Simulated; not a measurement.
# Random alloy of the monoclinic HfO2 with Si on Hf sites line, x = 0.0938 (96 atoms) under strain, part 3 of 3

Aim: relax random alloy of the monoclinic HfO2 with Si on Hf sites line, x = 0.0938 (96 atoms), then change its volume and shape to read moduli from the stress.

Kohn-Sham DFT, r2SCAN, PAW (set soft_2), plane waves.

The cell: 29 Hf, 64 O and 3 Si. Only the Γ point is sampled. No spin–orbit coupling is included.

So far. Step 10 (Stretched by 1 % along x): The relaxation converged after 4 steps, 0.0322 eV below its start, with a largest force component of 0.023 eV/Å. Step 10 (Stretched by 1 % along x): Stretched by 1 % along x: the energy stands 0.118 eV above that of the reference, at a pressure of -1.97 GPa.

### 11. Compressed by 1 % along x

The relaxed cell is strained along x alone, which gives the stiffness along x and its coupling to y and z.

File input.yaml:

```yaml
crystal:
  lattice:
    - [10.06831, 0.10178, 0.01527]
    - [0.10174, 10.19894, 0.10388]
    - [-1.72245, 0.08742, 10.51511]
  atoms:
    [... the 96 atom lines of step 4 ...]
kpoints:
  mp_grid: { grid: [1, 1, 1] }
hamiltonian:
  xc: r2scan
scf:
  occupations: { method: fixed }
output:
  forces: true
  eigenvalues: true
  stress: true
relax:
  f_tol: 0.05
  max_steps: 70
```

Command:

```sh
$ dft run input.yaml --threads 4 --pin off --max-ram 8192MiB --backend cpu --events-out ev --progress --plain --runs-dir out
```

Numbers of over 12 decimals in the logs are rounded to 6 here.

Output:

```text
[...]
Crystal: 96 atoms, lattice volume = 1079.805 Å³
Basis set: ecut = 500 eV, 27447 PW (Γ), exchange–correlation on 300×300×320 points (64 copies of the dense FFT grid, shifted against one another)
Bands: 690, of which v1, the nominal top of the filled ones, is band 575 counted from 1 (574 counted from 0)
Symmetry: 1 space group operations
[...]
k-points: 1
[...]
SCF iter   1: F=—  HF=-494749.151940 eV  |F-HF|=—  |Δ(HF+E_count)|=         —  Δρ=1.08e-2  dr2=1.05e0  dr2_τ=6.77e0  ethr=1.77e-3  ⟨swp⟩=5.0  Hψ=1992  notcnv=0  defer=112
[...]
SCF iter   6: F=—  HF=-494750.941196 eV  |F-HF|=—  |Δ(HF+E_count)|=   1.27e-4  Δρ=9.30e-5  dr2=8.21e-5  dr2_τ=1.30e-5  ethr=2.41e-8  ⟨swp⟩=2.0  Hψ=1039  notcnv=0  defer=113
SCF iter   7: F=-494750.941185 eV  HF=-494750.941186 eV  |F-HF|=9.53e-7  |Δ(HF+E_count)|=   1.02e-5  Δρ=2.18e-5  dr2=4.58e-6  dr2_τ=6.45e-7  ethr=5.43e-9  ⟨swp⟩=12.0  Hψ=3248  notcnv=0
SCF 1 converged in 7 iterations: F = -494750.941185 eV  dr2 = 4.58e-6
[...]
relax step   1: F+E_penalty+E_count = -494750.94118522 eV  Δ(F+E_penalty+E_count) = +0.000e0 eV  max|allowed force component| = 1.745e-1 eV/Å  Δτ_max = 0.0000 Å  (7 SCF iters, dr2 threshold 6.25e-5 eV, accepted)
[...]
relax step   2: F+E_penalty+E_count = -494750.95915840 eV  Δ(F+E_penalty+E_count) = -1.797e-2 eV  max|allowed force component| = 1.038e-1 eV/Å  Δτ_max = 0.0168 Å  (8 SCF iters, accepted)
[...]
relax step   3: F+E_penalty+E_count = -494750.96874693 eV  Δ(F+E_penalty+E_count) = -9.589e-3 eV  max|allowed force component| = 4.888e-2 eV/Å  Δτ_max = 0.0051 Å  (7 SCF iters, accepted)
[...]
SCF iter   2: F=-494750.968747 eV  HF=-494750.968747 eV  |F-HF|=9.31e-10  |Δ(HF+E_count)|=   2.62e-9  Δρ=8.67e-7  dr2=9.48e-9  dr2_τ=4.35e-10  ethr=1.99e-12  ⟨swp⟩=3.0  Hψ=1771  notcnv=0
SCF 4 converged in 2 iterations: F = -494750.968747 eV  dr2 = 9.48e-9
SCF converged after 2 iterations
Free energy (F): -494750.968747 eV
[...]
Internal energy: -494750.968747 eV  (E = F + TS)
E sigma→0 (E₀):  -494750.968747 eV
Fermi energy:    13.361127 eV
[...]
Σ components = -494750.968747   (vs F -494750.968747, Δ=0.00e0)
--- Forces (eV/Å), atoms counted from 1 ---
  atom   1  Hf    -0.01710281    -0.00848246     0.00684684
  atom   2  Hf     0.02079576    -0.01955347    -0.00812466
  atom   3  Hf     0.01056798     0.01258138    -0.02148277
  atom   4  Hf    -0.03143965     0.01219807     0.01262284
[...]
atom  96  O     -0.04022130    -0.00051325     0.02285462
  max |Σ_I F_I| component: 6.89e-5 eV/Å
--- Stress (GPa, compression-positive) ---
        3.827394      -0.052043       0.386594
       -0.052043       1.732111      -0.094052
        0.386596      -0.094051       1.499211
  P = ⅓ Tr σ = 2.3529 GPa (23.529 kbar)
--- Band table (eV) ---
[...]
--- Relaxed structure (3 steps of the walk, 3 accepted, 0 SCFs on fresh bases) ---
  F+E_penalty+E_count = -494750.96874693 eV   max|allowed force component| = 4.888e-2 eV/Å
  atoms:
    - { symbol: Hf, position: [0.134492, 0.022335, 0.104368] }
    - { symbol: Hf, position: [0.368299, 0.265560, 0.141086] }
    - { symbol: Hf, position: [0.360763, 0.474157, 0.392405] }
    - { symbol: Hf, position: [0.135252, 0.232016, 0.349730] }
[...]
- { symbol: O, position: [0.730235, 0.858742, 0.982025] }
```

The job ended after 3.3 min (4 threads of Intel Xeon Platinum 8375C at 2.90GHz (Ice Lake), shared host; peak memory 4 GiB; 12 min of CPU time).

The relaxation converged after 3 steps, 0.0276 eV below its start, with a largest force component of 0.049 eV/Å.

Compressed by 1 % along x: the energy stands 0.128 eV above that of the reference, at a pressure of 2.35 GPa.

### 12. Sheared by 2 % in xy

A shear of the relaxed cell gives the modulus that volume changes can't reach.

input.yaml, the sections that differ from step 11:

```yaml
crystal:
  lattice:
    - [10.17103, 0.20348, 0.01527]
    - [0.20476, 10.19997, 0.10388]
    - [-1.73898, 0.07002, 10.51511]
  atoms:
    [... the 96 atom lines of step 4 ...]
# kpoints, hamiltonian, scf, output, relax: as in step 11
```

Output:

```text
[...]
Crystal: 96 atoms, lattice volume = 1090.604 Å³
Basis set: ecut = 500 eV, 27701 PW (Γ), exchange–correlation on 300×300×320 points (64 copies of the dense FFT grid, shifted against one another)
Bands: 690, of which v1, the nominal top of the filled ones, is band 575 counted from 1 (574 counted from 0)
Symmetry: 1 space group operations
[...]
k-points: 1
[...]
SCF iter   1: F=—  HF=-494749.121619 eV  |F-HF|=—  |Δ(HF+E_count)|=         —  Δρ=1.08e-2  dr2=1.07e0  dr2_τ=6.68e0  ethr=1.77e-3  ⟨swp⟩=5.0  Hψ=2019  notcnv=0  defer=112
[...]
SCF iter   7: F=-494750.855838 eV  HF=-494750.855839 eV  |F-HF|=1.20e-6  |Δ(HF+E_count)|=   1.12e-5  Δρ=2.28e-5  dr2=5.08e-6  dr2_τ=7.20e-7  ethr=5.43e-9  ⟨swp⟩=11.0  Hψ=3301  notcnv=0
SCF 1 converged in 7 iterations: F = -494750.855838 eV  dr2 = 5.08e-6
[...]
relax step   1: F+E_penalty+E_count = -494750.85583804 eV  Δ(F+E_penalty+E_count) = +0.000e0 eV  max|allowed force component| = 4.628e-1 eV/Å  Δτ_max = 0.0000 Å  (7 SCF iters, dr2 threshold 6.25e-5 eV, accepted)
[...]
relax step   2: F+E_penalty+E_count = -494750.91348850 eV  Δ(F+E_penalty+E_count) = -5.765e-2 eV  max|allowed force component| = 2.223e-1 eV/Å  Δτ_max = 0.0168 Å  (6 SCF iters, dr2 threshold 1.34e-5 eV, accepted)
[...]
relax step   3: F+E_penalty+E_count = -494750.92600669 eV  Δ(F+E_penalty+E_count) = -1.252e-2 eV  max|allowed force component| = 1.073e-1 eV/Å  Δτ_max = 0.0061 Å  (5 SCF iters, dr2 threshold 3.09e-6 eV, accepted)
relax step   4: F+E_penalty+E_count = -494750.92955460 eV  Δ(F+E_penalty+E_count) = -3.548e-3 eV  max|allowed force component| = 6.827e-2 eV/Å  Δτ_max = 0.0037 Å  (5 SCF iters, dr2 threshold 2.66e-6 eV, accepted)
[...]
relax step   5: F+E_penalty+E_count = -494750.93195359 eV  Δ(F+E_penalty+E_count) = -2.399e-3 eV  max|allowed force component| = 1.201e-2 eV/Å  Δτ_max = 0.0102 Å  (7 SCF iters, accepted)
[...]
SCF iter   2: F=-494750.931954 eV  HF=-494750.931954 eV  |F-HF|=1.09e-8  |Δ(HF+E_count)|=   1.89e-8  Δρ=1.55e-6  dr2=2.41e-8  dr2_τ=1.25e-9  ethr=4.42e-12  ⟨swp⟩=3.0  Hψ=1652  notcnv=0
SCF 6 converged in 2 iterations: F = -494750.931954 eV  dr2 = 2.41e-8
SCF converged after 2 iterations
Free energy (F): -494750.931954 eV
[...]
Internal energy: -494750.931954 eV  (E = F + TS)
E sigma→0 (E₀):  -494750.931954 eV
Fermi energy:    13.181200 eV
[...]
--- Forces (eV/Å), atoms counted from 1 ---
  atom   1  Hf    -0.00237322    -0.00199874    -0.00045512
  atom   2  Hf     0.00174620     0.00272502     0.00037945
  atom   3  Hf     0.00578307    -0.00336819     0.00516080
  atom   4  Hf    -0.00699477     0.00039468    -0.00378634
  atom   5  O     -0.00101430    -0.00074693    -0.00331742
  atom   6  O     -0.00342884    -0.00181183    -0.00296952
  atom   7  O      0.00008902    -0.00182875     0.00037736
  atom   8  O     -0.00065418    -0.00002900     0.00119939
  atom   9  O     -0.00146443     0.00311989     0.00251668
  atom  10  O     -0.00171744    -0.00216089     0.00488418
  atom  11  O      0.00166198     0.00131391     0.00100539
  atom  12  O      0.00212743     0.00014125    -0.00051578
  atom  13  Hf    -0.00250303    -0.00278434    -0.00211066
  atom  14  Hf     0.00747082     0.00537060     0.00181451
[...]
atom  95  O      0.00573673    -0.00526849    -0.00235269
  atom  96  O      0.00057350     0.00089941     0.00406959
  max |Σ_I F_I| component: 6.17e-5 eV/Å
--- Stress (GPa, compression-positive) ---
        0.206129      -2.406593       0.073961
       -2.406594       0.205663      -0.029667
        0.073962      -0.029666       0.015626
  P = ⅓ Tr σ = 0.1425 GPa (1.425 kbar)
--- Band table (eV) ---
[...]
--- Relaxed structure (5 steps of the walk, 5 accepted, 0 SCFs on fresh bases) ---
  F+E_penalty+E_count = -494750.93195359 eV   max|allowed force component| = 1.201e-2 eV/Å
  atoms:
    - { symbol: Hf, position: [0.133978, 0.021704, 0.103559] }
    - { symbol: Hf, position: [0.368399, 0.264978, 0.141266] }
    - { symbol: Hf, position: [0.361137, 0.474166, 0.393369] }
    - { symbol: Hf, position: [0.135455, 0.231889, 0.350296] }
[...]
- { symbol: O, position: [0.731443, 0.859544, 0.981272] }
```

Wall time 4.3 min (4 threads); peak memory 4 GiB; 16 min of CPU time.

The relaxation converged after 5 steps, 0.0761 eV below its start, with a largest force component of 0.012 eV/Å.

Sheared by 2 % in xy: the energy stands 0.165 eV above that of the reference, at a pressure of 0.142 GPa.

### 13. Pressure against volume

Atoms are relaxed at each volume, in the scaled cell.

```
volume change (%)  volume (Å³/atom)  energy change (meV/atom)  pressure (GPa)  largest move on relaxing (Å)  bonds  gap (eV)
              -10            10.225                     86.35           25.85                          0.33    219                4.99
               -6            10.680                     29.34           14.42                          0.23    219                4.88
               -3            11.021                      7.03            6.74                          0.10    217                4.79
               +0            11.362                      0.00            0.02                             -    216                4.74
               +3            11.702                      6.15           -5.63                          0.09    215                4.72
               +6            12.043                     23.11          -10.09                          0.18    215                4.69
```

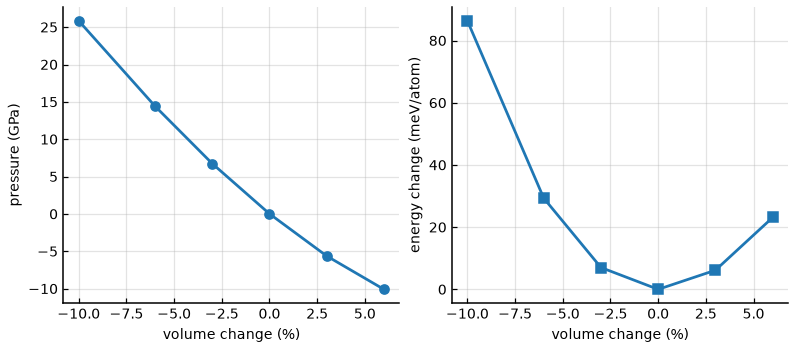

Pressure and energy against volume.

### 14. Uniaxial strain and shear

Stress (GPa, compression positive) less that of the relaxed cell, atoms relaxed:

```
                   strain      xx      yy      zz      xy  energy change (meV/atom)
 stretched by 1 % along x  -3.450  -1.385  -1.135   0.057                      1.23
compressed by 1 % along x   3.816   1.709   1.478  -0.039                      1.33
     sheared by 2 % in xy   0.195   0.183  -0.005  -2.394                      1.72
```

### 15. What came out

The bulk modulus, from the slope of pressure against ln V over the three points nearest the relaxed volume, is 206 GPa; a quadratic over all points gives a pressure derivative of about 4.0. The count of bonds runs from 215 to 219 over the series, so at some points contacts cross the cutoffs. The gap goes from 4.99 eV at the smallest volume to 4.69 eV at the largest, -1.8 eV per unit of ln V by a straight line, on the run's k-points. In the Cartesian axes of the cell, finite differences give C11 = 363, C12 = 155, C13 = 131 and C66 = 120 GPa (the shear of 2 % is the engineering strain, εxy = 0.01).

**Limits.** Strains are finite and relaxations stop at the force tolerance of the input, which can leave moduli too stiff; they are those of a static cell at zero temperature. Volumes are changed with the cell's shape held, so in an anisotropic solid the modulus lies over the one under free hydrostatic load. The program notes that the SCF threshold of the relaxations is loose for the stress. The host structure and its lattice constant were typed by rule, without a check against the phase diagram.

The DFT runs together took 42 min of wall time.

[Logs are printed without paths, hosts, clocks, repeated set-up lines and the standing remarks that a program may print on its own settings, such as how far it seeks lower states.]

[Hosts, paths, dates, database ids (printed as entryN), source tags and the programs' standing remarks are cut or masked in the printed files.]
